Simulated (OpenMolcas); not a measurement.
**Run report: C$_{5}$H$_{10}$S, single-point calculation (part 1 of 2)**

C$_{5}$H$_{10}$S (thiane), multiplicity 3, computed with CASPT2/ANO-RCC-VDZ, DKH2 (OpenMolcas 26.06).

The geometry is that of the parent species in another charge or spin state. The geometry comes from this level: GFN2-xTB.

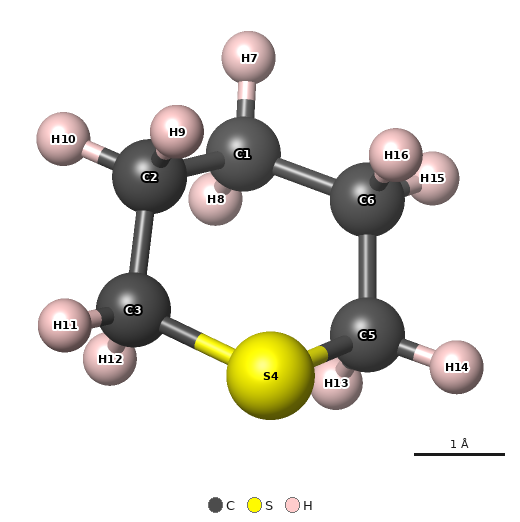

Figure 1. The input geometry (ball-and-stick view, seen at a tilt; atoms are numbered from 1 in the order of the input). Bond lengths as drawn: C–C 1.52 to 1.53 Å, C–H 1.09 Å and C–S 1.82 Å.

The input:
```
* C5H10S CASPT2

&GATEWAY
  Coord
  16
  angstrom
  C       -0.408570      -0.034710       1.126680
  C        1.072180      -0.283510       0.845300
  C        1.288750      -0.913890      -0.520340
  S        0.760790       0.208520      -1.852740
  C       -0.961490       0.402620      -1.296290
  C       -1.021650       0.940890       0.123530
  H       -0.520440       0.368520       2.135090
  H       -0.949470      -0.984250       1.084740
  H        1.616900       0.662190       0.891970
  H        1.482260      -0.948810       1.609750
  H        2.343440      -1.113800      -0.702900
  H        0.724200      -1.842540      -0.623260
  H       -1.448370      -0.571330      -1.372750
  H       -1.424250       1.090810      -2.002020
  H       -2.066440       1.126400       0.386460
  H       -0.487830       1.892900       0.166780
  Basis
  ANO-RCC-VDZ
  Group
  NoSym
  RICD

&SEWARD

&RASSCF
  FileOrb
  $CurrDir/step2.RasOrb
  Spin
  3
  Nactel
  2 0 0
  Inactive
  27
  Ras2
  2
  OrbListing
  Nothing

&CASPT2
  Imaginary
  0.2
```

Machine: 1 thread of Arm Neoverse V1, 24 GiB of memory available, shared host.

Launched with:
```bash
export MOLCAS_MEM=1860
pymolcas step4.input > step4.log
```

What the program printed:
```
--- Start Module: gateway ---

                                              &GATEWAY

                       available to each process: 1.9 GB of memory, 1 thread

++    Symmetry information:
      ---------------------

                    Character Table for C1

                             E
                    a        1  x, y, xy, Rz, z, xz, Ry, yz, Rx, I
--

++    Basis set information:
      ----------------------

      Basis set label: C.ANO-RCC...3S2P.

      Electronic valence basis set:
      ------------------
      Associated Effective Charge   6.000000 au
      Associated Actual Charge      6.000000 au
      Nuclear Model: Point charge

      Shell  nPrim  nBasis  Cartesian Spherical Contaminant
         s      14       3        X
         p       9       2        X

      Basis set label: S.ANO-RCC...4S3P.

      Electronic valence basis set:
      ------------------
      Associated Effective Charge  16.000000 au
      Associated Actual Charge     16.000000 au
      Nuclear Model: Point charge

      Shell  nPrim  nBasis  Cartesian Spherical Contaminant
         s      17       4        X
         p      12       3        X

      Basis set label: C.ANO-RCC...3S2P.

      Electronic valence basis set:
      ------------------
      Associated Effective Charge   6.000000 au
      Associated Actual Charge      6.000000 au
      Nuclear Model: Point charge

      Shell  nPrim  nBasis  Cartesian Spherical Contaminant
         s      14       3        X
         p       9       2        X

      Basis set label: H.ANO-RCC...2S.

      Electronic valence basis set:
      ------------------
      Associated Effective Charge   1.000000 au
      Associated Actual Charge      1.000000 au
      Nuclear Model: Point charge

      Shell  nPrim  nBasis  Cartesian Spherical Contaminant
         s       8       2        X
--

++    Molecular structure info:
      -------------------------

                    ************************************************
                    **** Cartesian Coordinates / bohr, angstrom ****
                    ************************************************

     Center  Label                x              y              z                     x              y              z
        1      C1              -0.772085      -0.065592       2.129117             -0.408570      -0.034710       1.126680
        2      C2               2.026127      -0.535756       1.597385              1.072180      -0.283510       0.845300
        3      C3               2.435385      -1.727002      -0.983300              1.288750      -0.913890      -0.520340
        4      S4               1.437685       0.394046      -3.501171              0.760790       0.208520      -1.852740
        5      C5              -1.816953       0.760842      -2.449633             -0.961490       0.402620      -1.296290
        6      C6              -1.930639       1.778024       0.233438             -1.021650       0.940890       0.123530
        7      H7              -0.983489       0.696402       4.034735             -0.520440       0.368520       2.135090
        8      H8              -1.794238      -1.859963       2.049862             -0.949470      -0.984250       1.084740
        9      H9               3.055498       1.251358       1.685579              1.616900       0.662190       0.891970
       10      H10              2.801065      -1.792991       3.041987              1.482260      -0.948810       1.609750
       11      H11              4.428460      -2.104777      -1.328288              2.343440      -1.113800      -0.702900
       12      H12              1.368540      -3.481896      -1.177791              0.724200      -1.842540      -0.623260
       13      H13             -2.737023      -1.079657      -2.594122             -1.448370      -0.571330      -1.372750
       14      H14             -2.691442       2.061332      -3.783269             -1.424250       1.090810      -2.002020
       15      H15             -3.905006       2.128588       0.730304             -2.066440       1.126400       0.386460
       16      H16             -0.921865       3.577063       0.315169             -0.487830       1.892900       0.166780

                    *************************************************
                    **** InterNuclear Distances / bohr, angstrom ****
                    *************************************************

     Atom centers         bohr        angstrom
   11 H11       3 C3      2.057688        1.088882
   14 H14       5 C5      2.057813        1.088948
   13 H13       5 C5      2.062727        1.091548
   12 H12       3 C3      2.062920        1.091650
    7 H7        1 C1      2.063179        1.091788
   16 H16       6 C6      2.064181        1.092317
    9 H9        2 C2      2.064258        1.092358
   15 H15       6 C6      2.065888        1.093221
   10 H10       2 C2      2.065924        1.093240
    8 H8        1 C1      2.066602        1.093599
    3 C3        2 C2      2.871664        1.519619
    6 C6        5 C5
    2 C2        1 C1      2.886829        1.527644
    6 C6        1 C1      2.887000        1.527734
    8 H8        7 H7      3.336471        1.765584
   16 H16      15 H15     3.342087        1.768556
   10 H10       9 H9      3.342550        1.768801
   14 H14      13 H13     3.358864        1.777434
   12 H12      11 H11     3.358901        1.777454
    5 C5        4 S4      3.439904        1.820319
    4 S4        3 C3      3.440047        1.820394
   10 H10       3 C3      4.042402        2.139147
   15 H15       5 C5      4.042609        2.139257
   16 H16       5 C5      4.046778        2.141463
    9 H9        3 C3      4.046984        2.141572
    7 H7        2 C2      4.064071        2.150614
    7 H7        6 C6      4.064094        2.150626
    8 H8        6 C6      4.068532        2.152974
    8 H8        2 C2      4.068593        2.153006
    9 H9        1 C1      4.072036        2.154829
   16 H16       1 C1      4.072073        2.154848
   10 H10       1 C1      4.072425        2.155034
   15 H15       1 C1      4.072627        2.155142
   11 H11       2 C2      4.097877        2.168503
   14 H14       6 C6      4.097929        2.168531
   13 H13       6 C6      4.100206        2.169736
   12 H12       2 C2      4.100459        2.169869
   14 H14       4 S4      4.461963        2.361169
   11 H11       4 S4      4.462092        2.361238
   13 H13       4 S4      4.519150        2.391431
   12 H12       4 S4      4.519491        2.391612
   10 H10       7 H7      4.637400        2.454006
   15 H15       7 H7      4.637422        2.454018
   11 H11      10 H10     4.673856        2.473298
   15 H15      14 H14     4.674356        2.473562
   15 H15       8 H8      4.701607        2.487983
   10 H10       8 H8      4.701661        2.488012
   16 H16       7 H7      4.705017        2.489788
    9 H9        7 H7      4.705309        2.489942
   16 H16      14 H14     4.714450        2.494779
   11 H11       9 H9      4.715089        2.495117
   15 H15      13 H13     4.765377        2.521729
   12 H12      10 H10     4.765611        2.521853
    3 C3        1 C1      4.768153        2.523198
    5 C5        1 C1      4.768615        2.523442
    6 C6        2 C2      4.782251        2.530658
   12 H12       8 H8      4.801205        2.540688
   13 H13       8 H8      4.802530        2.541390
   16 H16       9 H9      4.806906        2.543705
   13 H13      12 H12     4.963102        2.626361
    5 C5        3 C3      5.140221        2.720088
    8 H8        3 C3      5.206482        2.755152
    8 H8        5 C5      5.207167        2.755514
   12 H12       1 C1      5.214311        2.759295
   13 H13       1 C1      5.215197        2.759764
    4 S4        2 C2      5.215944        2.760159
    6 C6        4 S4      5.216158        2.760272
    9 H9        6 C6      5.219928        2.762267
   16 H16       2 C2      5.220155        2.762387
   12 H12       5 C5      5.455801        2.887086
   13 H13       3 C3      5.455969        2.887174
    9 H9        4 S4      5.500426        2.910700
   16 H16       4 S4      5.501229        2.911125
--

            Nuclear Potential Energy            313.69097703 au

--- Stop Module: gateway /rc=_RC_ALL_IS_WELL_ ---

--- Start Module: seward ---

                                              &SEWARD

                       available to each process: 1.9 GB of memory, 1 thread

               SEWARD will generate:
                  Multipole Moment integrals up to order  2
                  Kinetic Energy integrals
                  Nuclear Attraction integrals (point charge)
                  One-Electron Hamiltonian integrals
                  Velocity integrals
                  Relativistic Douglas-Kroll-Hess integrals:
                    - Parametrization         : EXP
                    - DKH order of Hamiltonian: 2
                    - DKH order of Properties : 0
                         - multipole moment operators
                         - electric potential operators
                         - contact operators
                  Orbital angular momentum around (  0.4300   0.1422  -1.0056 )
                  Velocity quadrupole around (  0.4300   0.1422  -1.0056 )
                  Atomic mean-field integrals
                  RI decomposed two-electron repulsion integrals stored Cholesky style
                   - acCD auxiliary basis
                   - CD Threshold:   1.00E-04

                   Integrals are discarded if absolute value <: 1.00E-14
                   Integral cutoff threshold is set to       <: 1.00E-16

            Nuclear Potential Energy            313.69097703 au

      Basis set specifications :
      Symmetry species         a
      Basis functions           78

--- Stop Module: seward /rc=_RC_ALL_IS_WELL_ ---
--- Module seward spent 1 second ---

--- Start Module: rasscf ---

                                              &RASSCF

                       available to each process: 1.9 GB of memory, 1 thread

      Header of the ONEINT file:
      --------------------------

      OrdInt status: non-squared

      Cartesian coordinates in angstrom:
      -----------------------------------------------------
      No.  Label        X            Y            Z
      -----------------------------------------------------
       1   C1        -0.40857000  -0.03471000   1.12668000
       2   C2         1.07218000  -0.28351000   0.84530000
       3   C3         1.28875000  -0.91389000  -0.52034000
       4   S4         0.76079000   0.20852000  -1.85274000
       5   C5        -0.96149000   0.40262000  -1.29629000
       6   C6        -1.02165000   0.94089000   0.12353000
       7   H7        -0.52044000   0.36852000   2.13509000
       8   H8        -0.94947000  -0.98425000   1.08474000
       9   H9         1.61690000   0.66219000   0.89197000
      10   H10        1.48226000  -0.94881000   1.60975000
      11   H11        2.34344000  -1.11380000  -0.70290000
      12   H12        0.72420000  -1.84254000  -0.62326000
      13   H13       -1.44837000  -0.57133000  -1.37275000
      14   H14       -1.42425000   1.09081000  -2.00202000
      15   H15       -2.06644000   1.12640000   0.38646000
      16   H16       -0.48783000   1.89290000   0.16678000
      -----------------------------------------------------
      Nuclear repulsion energy =  313.69097703

++    Wave function specifications:
      -----------------------------

      Number of closed shell electrons          54
      Number of electrons in active shells       2
      Max number of holes in RAS1 space          0
      Max nr of electrons in RAS3 space          0
      Number of inactive orbitals               27
      Number of active orbitals                  2
      Number of secondary orbitals              49
      Spin quantum number                      1.0
      State symmetry                             1
--

++    Orbital specifications:
      -----------------------

      Symmetry species                           1
                                                 a
      Frozen orbitals                            0
      Inactive orbitals                         27
      Active orbitals                            2
      RAS1 orbitals                              0
      RAS2 orbitals                              2
      RAS3 orbitals                              0
      Secondary orbitals                        49
      Deleted orbitals                           0
      Number of basis functions                 78
--

++    CI expansion specifications:
      ----------------------------

      Number of CSFs                             1
      Number of determinants                     1
      Number of root(s) required                 1
      Root chosen for geometry opt.              1
      CI root used                               1

      highest root included in the CI            1
      max. size of the explicit Hamiltonian      1
--

++    Optimization specifications:
      ----------------------------

      RASSCF algorithm: LK RI/DF
      Maximum number of macro iterations       200
      Maximum number of SX iterations          100
      Threshold for RASSCF energy            1.000E-08
      Threshold for max MO rotation          1.000E-01
      Threshold for max BLB element          1.000E-04
      Level shift parameter                  5.000E-01
      Make Quasi-Newton update
--

      The MO-coefficients are taken from the file:
      step2.RasOrb
      Title: RASSCF average (pseudo-natural) orbitals

      Total molecular charge    0.00

      ************************************************************************************************************************
      *                                            Wave function control section                                             *
      ************************************************************************************************************************

                                         RASSCF iterations: Energy and convergence statistics
                                         ----------------------------------------------------
```

Run time: the OpenMolcas run behind this (16 atoms in its input) took 9.9 s (wall time) on one thread of Arm Neoverse V1. The machine was shared with other jobs.
